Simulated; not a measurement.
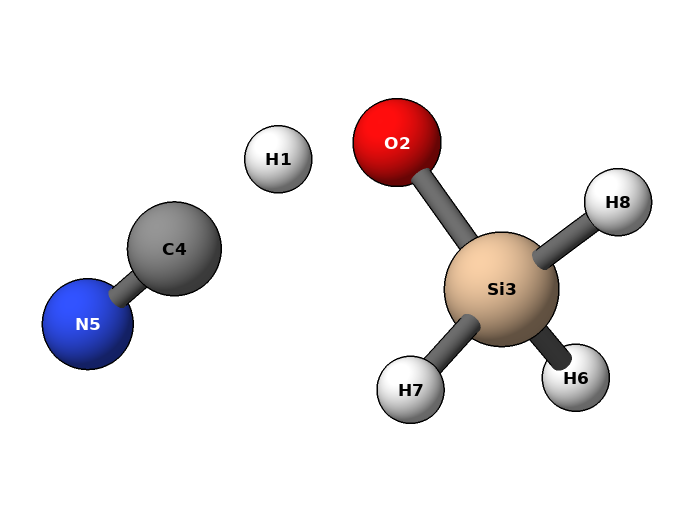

The questions are on Mulliken charges. State: neutral, doublet. Geometry: start. Level of theory: UKS PBE0-D4/def2-SVP.

Question: Which atom carries the highest charge (most positive or least negative)?

Answer: Si3 (0.54 e).

Question: And the lowest?

Answer: O2 (−0.36 e).

Give the Mulliken charges atom by atom.

| atom | value (e) |
| --- | --- |
| H1 | 0.30 |
| O2 | −0.36 |
| Si3 | 0.54 |
| C4 | −0.24 |
| N5 | −0.08 |
| H6 | −0.06 |
| H7 | −0.06 |
| H8 | −0.04 |

Mulliken values depend strongly on the basis set and can even reverse the polarity of a bond.

Time and hardware: the PBE0-D4/def2-SVP run behind this (8 atoms in its input) took 79 s of wall time on 4 threads of Intel Xeon at 2.5 GHz. The host was shared with other jobs. The program was a development build.
